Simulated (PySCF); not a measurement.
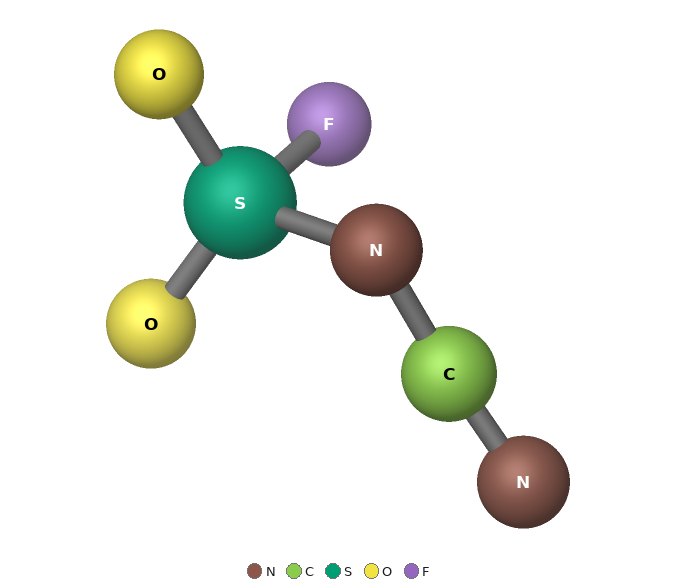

The species has charge −1 and is a spin singlet. Computed geometry: GFN2-xTB optimisation. No frequency run is at hand to confirm it as a minimum. Properties computed with CAM-B3LYP/def2-SVPD, gas phase (PySCF 2.14.0).

### Give the mean static polarisability at this level.

56.7 bohr³.

### What is the HOMO energy (Kohn–Sham orbital)?

−4.70 eV.

The TDDFT CAM-B3LYP/def2-SVPD run behind this (7 atoms in its input) needed 48 s of wall time on one thread (processor not recorded).
